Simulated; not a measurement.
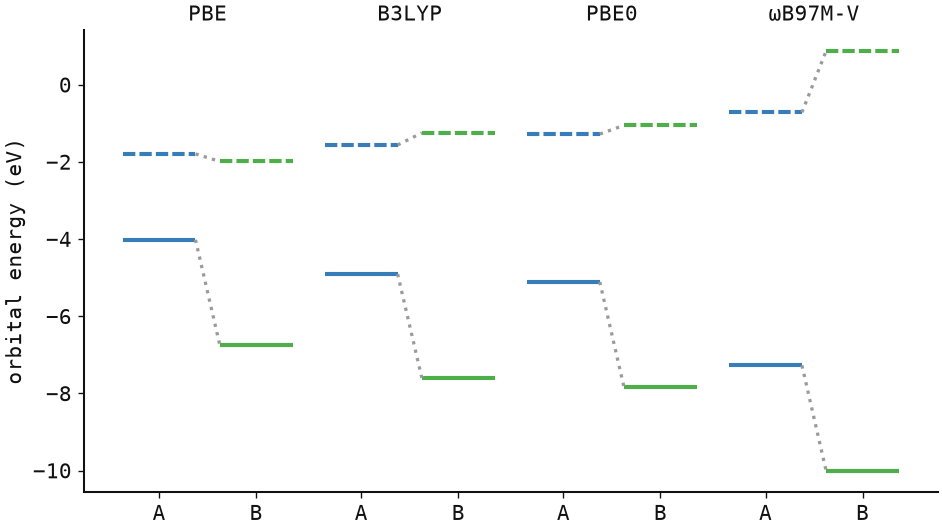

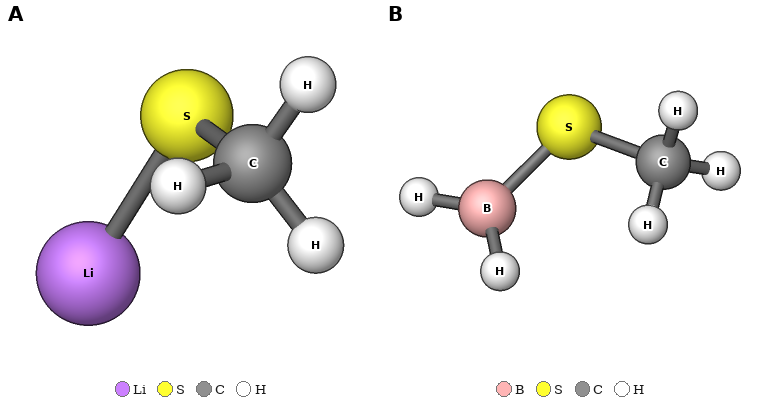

One change: A, CH₃LiS (SMILES [Li][S]C), becomes B, CH₅BS (SMILES BSC). Li on S is replaced by BH₂. HOMO (solid) and LUMO (dashed) computed in def2-TZVPP at PBE0-D4/def2-TZVP geometries, both minima by their frequencies, gas phase. Empty levels above zero depend strongly on the basis.

Q: What does the change do to HOMO and LUMO?

A: PBE: the HOMO falls by 2.72 eV, the LUMO falls by 0.20 eV, and the separation goes from 2.23 to 4.75 eV. B3LYP: the HOMO falls by 2.70 eV, the LUMO rises by 0.31 eV, and the separation goes from 3.35 to 6.36 eV. PBE0: the HOMO falls by 2.74 eV, the LUMO rises by 0.23 eV, and the separation goes from 3.83 to 6.80 eV. ωB97M-V: the HOMO falls by 2.75 eV, the LUMO rises by 1.60 eV, and the separation goes from 6.56 to 10.90 eV.

Q: Do the functionals agree on the effect?

A: Not on every direction; the HOMO shift lies between −2.75 and −2.70 eV and the LUMO shift between −0.20 and 1.60 eV, while the separations themselves differ by up to 6.1 eV between functionals.
